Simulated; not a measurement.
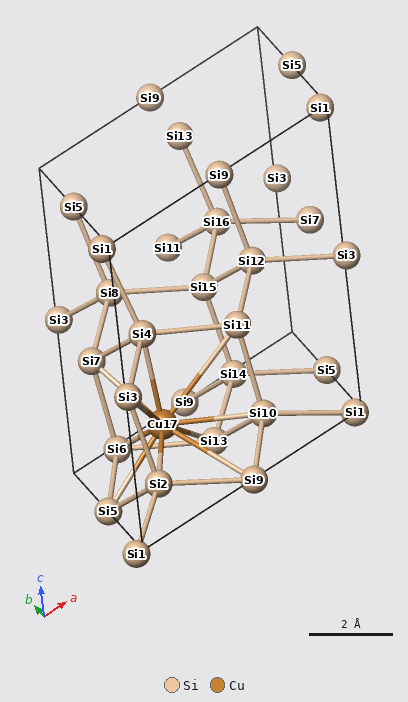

Figure 1. The structure as given in the input (ball-and-stick view of the cell of the calculation, seen slightly off an axis; atoms are numbered from 1 in the order of the input). Near neighbours in the crystal (not all of them lie inside the picture): Si has 4 Si at 2.33 to 2.35 Å; Si has 1 Cu at 2.30 to 3.05 Å and 4 Si at 2.34 to 2.44 Å; Cu has 10 Si at 2.30 to 3.05 Å.

# CuSi₁₆ (charge +1): molecular dynamics (part 1 of 4)

System: CuSi₁₆ (defect cell, 17 atoms in the cell, total charge +1).
Method: DFT LDA, scalar-relativistic, plane waves, PAW, PAW set soft_1, no spin polarisation.

It belongs to a series of runs on one base structure; here: dynamics from the start. Figures and captions count atoms from 1; the log counts them from 0 in places.

Input
```yaml
crystal:
  lattice:
    - [0.0, 5.43, 5.43]
    - [5.43, 0.0, 5.43]
    - [5.43, 5.43, 0.0]
  atoms:
    - { symbol: Si, position: [-0.01936668, 0.0395161, -0.01257132] }
    - { symbol: Si, position: [0.12976026, 0.11901193, 0.12835026] }
    - { symbol: Si, position: [0.00669196, -0.01562481, 0.50407739] }
    - { symbol: Si, position: [0.13304541, 0.12043793, 0.61762846] }
    - { symbol: Si, position: [0.00221218, 0.50838249, -0.00200094] }
    - { symbol: Si, position: [0.11128022, 0.66666263, 0.11107635] }
    - { symbol: Si, position: [0.00389264, 0.50851181, 0.49002463] }
    - { symbol: Si, position: [0.14007296, 0.60941449, 0.62559437] }
    - { symbol: Si, position: [0.50415307, -0.01367382, 0.00172777] }
    - { symbol: Si, position: [0.61064077, 0.12141824, 0.13517726] }
    - { symbol: Si, position: [0.50662327, -0.01701802, 0.5091599] }
    - { symbol: Si, position: [0.63357005, 0.10997379, 0.62839142] }
    - { symbol: Si, position: [0.48835785, 0.50834214, 0.00383023] }
    - { symbol: Si, position: [0.63008411, 0.61155649, 0.13191452] }
    - { symbol: Si, position: [0.51147553, 0.48372397, 0.50379256] }
    - { symbol: Si, position: [0.6317364, 0.6083594, 0.63106154] }
    - { symbol: Cu, position: [0.22198959, 0.30000553, 0.23424661] }
total_charge: 1
basis:
  ecutwfc: 420.0
kpoints:
  mp_grid: { grid: [2, 2, 2] }
hamiltonian:
  xc: lda
  pseudopotentials: { kind: paw, paw: { folder: soft_1 } }
scf:
  occupations: { method: fermi_dirac, width: 0.02 }
  lower_state_search: "off"
md:
  timestep: 2
  n_steps: 240
  ensemble: nve
  temperature: 1200.0
  initial_velocities: maxwell_boltzmann
  seed: 251482
```

Command:
```bash
dft run input.yaml --threads 1 --pin off --max-ram 3072MiB --backend cpu --events-out ev --progress --plain --runs-dir out
```

Log
```
Warning: md: disabling space-group detection — thermal motion breaks the input geometry's symmetry, so no spatial operation reduces the k-mesh or symmetrises the density; time reversal is kept, so that k and −k are solved as one point where they differ and the mesh holds both, and exact exchange and, on two spinor components, a DFT+U term hold to it where the run has them: on two components no moment then forms, and a state that bears one, which a typed moment (crystal.atoms[].spin; refused beside efield: under a hybrid functional) reaches, can lie lower, under hf by electronvolts; crystal.symmetry.detect: false (a key that needs symmetry detection or time reversal refuses this as the deck is read) with time_reversal: false beside it drops time reversal too
Warning: [file] the record states the generating functional pbe (its physics header spells it `PBE`), which answers neither for hamiltonian.xc's functional nor for the lda family's — results may be inconsistent (PPs are generated against a specific XC)
Warning: [file] the record states the generating functional pbe (its physics header spells it `PBE`), which answers neither for hamiltonian.xc's functional nor for the lda family's — results may be inconsistent (PPs are generated against a specific XC)
Engine: dft, x86_64-unknown-linux-gnu
Pseudopotentials: kind: paw
Pseudopotential: Si, paw, valence charge 4, recommended cutoff 420 eV (normal), [file]
Pseudopotential: Cu, paw, valence charge 19, recommended cutoff 420 eV (normal), [file]
Functional definition: SPW92
  exchange = slater_x
  correlation = pw_c
Crystal: 17 atoms, lattice volume = 320.206 Å³
Basis set: ecut = 420 eV, 6231 PW (Γ)
Bands: 58, of which v1, the nominal top of the filled ones, is band 41 counted from 1 (40 counted from 0)
Symmetry: 1 space group operations
k-points: 8
Non-local potential: Si, projectors of the file, l = 0: 2, l = 1: 2, l = 2: 1
Non-local potential: Cu, projectors of the file, l = 0: 3, l = 1: 2, l = 2: 3, l = 3: 1
PAW form: soft (Blöchl's): semilocal exchange-correlation on the pseudo side does not see the compensation charge
PAW frozen core: Si, regenerated for the run's functional, and the local potential with it (the file was generated under x = pbe(κ = 0.804, μ = 0.2195149727645171), c = pbe(β = 0.06672455060314922))
PAW frozen core: Cu, regenerated for the run's functional, and the local potential with it (the file was generated under x = pbe(κ = 0.804, μ = 0.2195149727645171), c = pbe(β = 0.06672455060314922))
PAW one-centre angular grid: Si, 110 points (default); XC on 64 Gauss nodes
PAW one-centre angular grid: Cu, 590 points (default); XC on 64 Gauss nodes
Initial density: superposition of atomic densities (chi_scale 0.1, normalization cell)
Initial wavefunctions: pseudopotential atomic-orbital guess
Functional: x = slater, c = lda
SCF iter   1: F=—  HF=-16301.137235 eV  |F-HF|=—  |Δ(HF+E_count)|=         —  Δρ=5.04e-2  dr2=9.50e0  ethr=3.10e-3  ⟨swp⟩=8.8  Hψ=2483  notcnv=0  defer=32
preconditioner: auto → Resta (q_TF=auto, 2.174 Å⁻¹)  ε∞=5.9  [insulator: Δε(μ)=0.373 eV  Ē_g=8.079 eV  σ=0.020 eV  W_gap=1.00  n_scr=58 (ndim 8)  ℏωp=17.9 eV  f_vac=0.000  D(μ)=0.00/eV (n_scr^D=0)  ε∞_Penn≈5.9]
SCF iter   2: F=—  HF=-16299.423695 eV  |F-HF|=—  |Δ(HF+E_count)|=    1.71e0  Δρ=3.61e-2  dr2=3.64e0  ethr=3.10e-3  ⟨swp⟩=3.4  Hψ=889  notcnv=0  defer=70
SCF iter   3: F=—  HF=-16298.724966 eV  |F-HF|=—  |Δ(HF+E_count)|=   6.99e-1  Δρ=1.59e-2  dr2=7.53e-1  ethr=3.10e-3  ⟨swp⟩=2.4  Hψ=936  notcnv=0  defer=70
SCF iter   4: F=—  HF=-16298.506766 eV  |F-HF|=—  |Δ(HF+E_count)|=   2.18e-1  Δρ=9.33e-3  dr2=1.98e-1  ethr=9.18e-4  ⟨swp⟩=2.4  Hψ=815  notcnv=0  defer=70
SCF iter   5: F=—  HF=-16298.479517 eV  |F-HF|=—  |Δ(HF+E_count)|=   2.72e-2  Δρ=1.10e-3  dr2=4.14e-3  ethr=2.42e-4  ⟨swp⟩=2.1  Hψ=731  notcnv=0  defer=70
SCF iter   6: F=—  HF=-16298.479813 eV  |F-HF|=—  |Δ(HF+E_count)|=   2.96e-4  Δρ=3.57e-4  dr2=3.92e-4  ethr=5.04e-6  ⟨swp⟩=2.2  Hψ=621  notcnv=0  defer=70
SCF iter   7: F=—  HF=-16298.479848 eV  |F-HF|=—  |Δ(HF+E_count)|=   3.45e-5  Δρ=8.61e-5  dr2=1.52e-5  ethr=4.78e-7  ⟨swp⟩=2.0  Hψ=720  notcnv=0  defer=70
SCF iter   8: F=—  HF=-16298.479807 eV  |F-HF|=—  |Δ(HF+E_count)|=   4.04e-5  Δρ=8.33e-6  dr2=2.70e-7  ethr=1.85e-8  ⟨swp⟩=2.0  Hψ=722  notcnv=0  defer=70
SCF iter   9: F=—  HF=-16298.479807 eV  |F-HF|=—  |Δ(HF+E_count)|=   1.01e-8  Δρ=3.55e-6  dr2=3.76e-8  ethr=3.29e-10  ⟨swp⟩=2.0  Hψ=722  notcnv=0  defer=70
SCF iter  10: F=-16298.479807 eV  HF=-16298.479807 eV  |F-HF|=5.75e-10  |Δ(HF+E_count)|=   3.63e-9  Δρ=5.87e-7  dr2=1.02e-9  ethr=2.07e-11  ⟨swp⟩=4.0  Hψ=1347  notcnv=0
SCF 1 converged in 10 iterations: F = -16298.479807 eV  dr2 = 1.02e-9
  greatest PAW one-centre occupation: 1.000 electrons in one spin orbital (limit 2), on the Cu atom at site 16 (counted from 0), in its partial waves of l = 0
md step     0: t =     0.00 fs  T =  1200.0 K  F+E_penalty+E_count = -16298.47980715 eV  E_kin = 2.481792 eV  conserved = -16295.99801517 eV  (10 SCF iters)
Initial density: handed on by an earlier stage of this run
Initial wavefunctions: those handed on with the density
iter 1 solved again at ethr=1.55e-5 eV; its pass at ethr=3.10e-3 eV (dr2=1.27e-2 eV) is discarded
SCF iter   1: F=—  HF=-16298.437900 eV  |F-HF|=—  |Δ(HF+E_count)|=         —  Δρ=1.97e-3  dr2=1.67e-2  ethr=1.55e-5  ⟨swp⟩=6.4  Hψ=2810  notcnv=0  defer=4
eigensolver tolerance schedule calibrated: the retry pair's looser diagonalisation under-reported the residual by θ = 0.24 (0.10/decade); ethr = c·dr2/N_el runs at the constant in force after the calibration composes with the one it found (an armed cap, an earlier calibration), c = 9.4e-2
preconditioner: auto → Resta (q_TF=auto, 2.174 Å⁻¹)  ε∞=6.3  [insulator: Δε(μ)=0.383 eV  Ē_g=7.739 eV  σ=0.020 eV  W_gap=1.00  n_scr=58 (ndim 8)  ℏωp=17.9 eV  f_vac=0.000  D(μ)=0.00/eV (n_scr^D=0)  ε∞_Penn≈6.3]
SCF iter   2: F=—  HF=-16298.434364 eV  |F-HF|=—  |Δ(HF+E_count)|=   3.54e-3  Δρ=1.01e-3  dr2=3.62e-3  ethr=1.55e-5  ⟨swp⟩=2.6  Hψ=661  notcnv=0  defer=1
SCF iter   3: F=—  HF=-16298.433515 eV  |F-HF|=—  |Δ(HF+E_count)|=   8.49e-4  Δρ=3.85e-4  dr2=3.15e-4  ethr=4.14e-6  ⟨swp⟩=2.6  Hψ=704  notcnv=0  defer=1
SCF iter   4: F=—  HF=-16298.433455 eV  |F-HF|=—  |Δ(HF+E_count)|=   6.01e-5  Δρ=1.39e-4  dr2=4.87e-5  ethr=3.59e-7  ⟨swp⟩=2.0  Hψ=780  notcnv=0  defer=1
SCF iter   5: F=—  HF=-16298.433444 eV  |F-HF|=—  |Δ(HF+E_count)|=   1.07e-5  Δρ=3.32e-5  dr2=4.27e-6  ethr=5.56e-8  ⟨swp⟩=2.0  Hψ=553  notcnv=0  defer=1
SCF iter   6: F=—  HF=-16298.433410 eV  |F-HF|=—  |Δ(HF+E_count)|=   3.38e-5  Δρ=4.00e-6  dr2=1.03e-7  ethr=4.88e-9  ⟨swp⟩=2.5  Hψ=631  notcnv=0  defer=1
SCF iter   7: F=-16298.433410 eV  HF=-16298.433410 eV  |F-HF|=1.73e-9  |Δ(HF+E_count)|=   1.21e-8  Δρ=8.00e-7  dr2=5.08e-9  ethr=1.94e-11  ⟨swp⟩=5.0  Hψ=1561  notcnv=0
SCF 2 converged in 7 iterations: F = -16298.433410 eV  dr2 = 5.08e-9
md step     1: t =     2.00 fs  T =  1177.7 K  F+E_penalty+E_count = -16298.43341031 eV  E_kin = 2.435746 eV  conserved = -16295.99766452 eV  (7 SCF iters)
[... from here on the SCF iterations and repeated set-up lines of each step are left out, up to the last step ...]
md step     2: t =     4.00 fs  T =  1113.5 K  F+E_penalty+E_count = -16298.29965768 eV  E_kin = 2.302961 eV  conserved = -16295.99669705 eV  (7 SCF iters)
md step     3: t =     6.00 fs  T =  1014.6 K  F+E_penalty+E_count = -16298.09356232 eV  E_kin = 2.098328 eV  conserved = -16295.99523390 eV  (7 SCF iters)
md step     4: t =     8.00 fs  T =   891.8 K  F+E_penalty+E_count = -16297.83785421 eV  E_kin = 1.844400 eV  conserved = -16295.99345459 eV  (7 SCF iters)
md step     5: t =    10.00 fs  T =   758.5 K  F+E_penalty+E_count = -16297.56020022 eV  E_kin = 1.568618 eV  conserved = -16295.99158265 eV  (4 SCF iters)
md step     6: t =    12.00 fs  T =   628.5 K  F+E_penalty+E_count = -16297.28971646 eV  E_kin = 1.299854 eV  conserved = -16295.98986215 eV  (3 SCF iters)
md step     7: t =    14.00 fs  T =   514.8 K  F+E_penalty+E_count = -16297.05319583 eV  E_kin = 1.064681 eV  conserved = -16295.98851502 eV  (3 SCF iters)
md step     8: t =    16.00 fs  T =   427.4 K  F+E_penalty+E_count = -16296.87167285 eV  E_kin = 0.883979 eV  conserved = -16295.98769345 eV  (3 SCF iters)
md step     9: t =    18.00 fs  T =   372.6 K  F+E_penalty+E_count = -16296.75802373 eV  E_kin = 0.770571 eV  conserved = -16295.98745281 eV  (3 SCF iters)
md step    10: t =    20.00 fs  T =   352.2 K  F+E_penalty+E_count = -16296.71607959 eV  E_kin = 0.728338 eV  conserved = -16295.98774195 eV  (7 SCF iters)
md step    11: t =    22.00 fs  T =   364.0 K  F+E_penalty+E_count = -16296.74133378 eV  E_kin = 0.752902 eV  conserved = -16295.98843155 eV  (3 SCF iters)
md step    12: t =    24.00 fs  T =   403.0 K  F+E_penalty+E_count = -16296.82285939 eV  E_kin = 0.833499 eV  conserved = -16295.98936024 eV  (3 SCF iters)
md step    13: t =    26.00 fs  T =   462.0 K  F+E_penalty+E_count = -16296.94578962 eV  E_kin = 0.955414 eV  conserved = -16295.99037530 eV  (3 SCF iters)
md step    14: t =    28.00 fs  T =   533.0 K  F+E_penalty+E_count = -16297.09369921 eV  E_kin = 1.102338 eV  conserved = -16295.99136163 eV  (3 SCF iters)
md step    15: t =    30.00 fs  T =   608.4 K  F+E_penalty+E_count = -16297.25043833 eV  E_kin = 1.258186 eV  conserved = -16295.99225275 eV  (3 SCF iters)
md step    16: t =    32.00 fs  T =   680.9 K  F+E_penalty+E_count = -16297.40128054 eV  E_kin = 1.408261 eV  conserved = -16295.99301907 eV  (3 SCF iters)
md step    17: t =    34.00 fs  T =   744.6 K  F+E_penalty+E_count = -16297.53350005 eV  E_kin = 1.539850 eV  conserved = -16295.99364992 eV  (3 SCF iters)
md step    18: t =    36.00 fs  T =   794.2 K  F+E_penalty+E_count = -16297.63662245 eV  E_kin = 1.642484 eV  conserved = -16295.99413885 eV  (4 SCF iters)
md step    19: t =    38.00 fs  T =   825.9 K  F+E_penalty+E_count = -16297.70258427 eV  E_kin = 1.708111 eV  conserved = -16295.99447377 eV  (4 SCF iters)
md step    20: t =    40.00 fs  T =   837.1 K  F+E_penalty+E_count = -16297.72594383 eV  E_kin = 1.731311 eV  conserved = -16295.99463328 eV  (7 SCF iters)
md step    21: t =    42.00 fs  T =   826.6 K  F+E_penalty+E_count = -16297.70418391 eV  E_kin = 1.709589 eV  conserved = -16295.99459469 eV  (4 SCF iters)
md step    22: t =    44.00 fs  T =   794.8 K  F+E_penalty+E_count = -16297.63807387 eV  E_kin = 1.643737 eV  conserved = -16295.99433702 eV  (3 SCF iters)
md step    23: t =    46.00 fs  T =   743.7 K  F+E_penalty+E_count = -16297.53198264 eV  E_kin = 1.538133 eV  conserved = -16295.99384945 eV  (4 SCF iters)
md step    24: t =    48.00 fs  T =   677.3 K  F+E_penalty+E_count = -16297.39394837 eV  E_kin = 1.400797 eV  conserved = -16295.99315112 eV  (4 SCF iters)
md step    25: t =    50.00 fs  T =   601.0 K  F+E_penalty+E_count = -16297.23529661 eV  E_kin = 1.242996 eV  conserved = -16295.99230069 eV  (3 SCF iters)
md step    26: t =    52.00 fs  T =   521.4 K  F+E_penalty+E_count = -16297.06968582 eV  E_kin = 1.078294 eV  conserved = -16295.99139227 eV  (4 SCF iters)
md step    27: t =    54.00 fs  T =   445.4 K  F+E_penalty+E_count = -16296.91160455 eV  E_kin = 0.921060 eV  conserved = -16295.99054444 eV  (4 SCF iters)
md step    28: t =    56.00 fs  T =   379.4 K  F+E_penalty+E_count = -16296.77451465 eV  E_kin = 0.784637 eV  conserved = -16295.98987763 eV  (4 SCF iters)
md step    29: t =    58.00 fs  T =   328.6 K  F+E_penalty+E_count = -16296.66900357 eV  E_kin = 0.679522 eV  conserved = -16295.98948205 eV  (4 SCF iters)
md step    30: t =    60.00 fs  T =   295.9 K  F+E_penalty+E_count = -16296.60140217 eV  E_kin = 0.612009 eV  conserved = -16295.98939269 eV  (7 SCF iters)
md step    31: t =    62.00 fs  T =   282.2 K  F+E_penalty+E_count = -16296.57324060 eV  E_kin = 0.583658 eV  conserved = -16295.98958259 eV  (3 SCF iters)
md step    32: t =    64.00 fs  T =   286.1 K  F+E_penalty+E_count = -16296.58165305 eV  E_kin = 0.591677 eV  conserved = -16295.98997606 eV  (3 SCF iters)
md step    33: t =    66.00 fs  T =   304.6 K  F+E_penalty+E_count = -16296.62052803 eV  E_kin = 0.630053 eV  conserved = -16295.99047509 eV  (3 SCF iters)
md step    34: t =    68.00 fs  T =   334.1 K  F+E_penalty+E_count = -16296.68200174 eV  E_kin = 0.691012 eV  conserved = -16295.99098937 eV  (3 SCF iters)
md step    35: t =    70.00 fs  T =   370.6 K  F+E_penalty+E_count = -16296.75785729 eV  E_kin = 0.766400 eV  conserved = -16295.99145734 eV  (3 SCF iters)
md step    36: t =    72.00 fs  T =   410.3 K  F+E_penalty+E_count = -16296.84051768 eV  E_kin = 0.848666 eV  conserved = -16295.99185132 eV  (3 SCF iters)
md step    37: t =    74.00 fs  T =   450.3 K  F+E_penalty+E_count = -16296.92353491 eV  E_kin = 0.931366 eV  conserved = -16295.99216846 eV  (4 SCF iters)
md step    38: t =    76.00 fs  T =   488.0 K  F+E_penalty+E_count = -16297.00168727 eV  E_kin = 1.009272 eV  conserved = -16295.99241571 eV  (4 SCF iters)
md step    39: t =    78.00 fs  T =   521.4 K  F+E_penalty+E_count = -16297.07090894 eV  E_kin = 1.078313 eV  conserved = -16295.99259593 eV  (3 SCF iters)
md step    40: t =    80.00 fs  T =   549.1 K  F+E_penalty+E_count = -16297.12825022 eV  E_kin = 1.135548 eV  conserved = -16295.99270265 eV  (7 SCF iters)
md step    41: t =    82.00 fs  T =   570.2 K  F+E_penalty+E_count = -16297.17193744 eV  E_kin = 1.179207 eV  conserved = -16295.99273001 eV  (4 SCF iters)
md step    42: t =    84.00 fs  T =   584.5 K  F+E_penalty+E_count = -16297.20146178 eV  E_kin = 1.208783 eV  conserved = -16295.99267863 eV  (3 SCF iters)
md step    43: t =    86.00 fs  T =   592.3 K  F+E_penalty+E_count = -16297.21755512 eV  E_kin = 1.224994 eV  conserved = -16295.99256135 eV  (3 SCF iters)
md step    44: t =    88.00 fs  T =   594.5 K  F+E_penalty+E_count = -16297.22194443 eV  E_kin = 1.229536 eV  conserved = -16295.99240870 eV  (4 SCF iters)
md step    45: t =    90.00 fs  T =   592.1 K  F+E_penalty+E_count = -16297.21688652 eV  E_kin = 1.224628 eV  conserved = -16295.99225871 eV  (3 SCF iters)
md step    46: t =    92.00 fs  T =   586.3 K  F+E_penalty+E_count = -16297.20460504 eV  E_kin = 1.212462 eV  conserved = -16295.99214349 eV  (4 SCF iters)
md step    47: t =    94.00 fs  T =   577.7 K  F+E_penalty+E_count = -16297.18682734 eV  E_kin = 1.194751 eV  conserved = -16295.99207588 eV  (3 SCF iters)
md step    48: t =    96.00 fs  T =   567.0 K  F+E_penalty+E_count = -16297.16461090 eV  E_kin = 1.172569 eV  conserved = -16295.99204216 eV  (3 SCF iters)
md step    49: t =    98.00 fs  T =   554.4 K  F+E_penalty+E_count = -16297.13855691 eV  E_kin = 1.146551 eV  conserved = -16295.99200585 eV  (3 SCF iters)
md step    50: t =   100.00 fs  T =   540.3 K  F+E_penalty+E_count = -16297.10935396 eV  E_kin = 1.117431 eV  conserved = -16295.99192272 eV  (7 SCF iters)
md step    51: t =   102.00 fs  T =   525.4 K  F+E_penalty+E_count = -16297.07843451 eV  E_kin = 1.086675 eV  conserved = -16295.99175996 eV  (4 SCF iters)
md step    52: t =   104.00 fs  T =   511.0 K  F+E_penalty+E_count = -16297.04843051 eV  E_kin = 1.056913 eV  conserved = -16295.99151757 eV  (3 SCF iters)
md step    53: t =   106.00 fs  T =   499.0 K  F+E_penalty+E_count = -16297.02314816 eV  E_kin = 1.031913 eV  conserved = -16295.99123529 eV  (3 SCF iters)
```

The LDA dynamics run behind this (17 atoms in its input) took 11 min of wall time on one thread of AMD EPYC 9B14 (Zen 4), with a peak memory of 0.67 GiB. The host was shared with other jobs. The program was a development build.
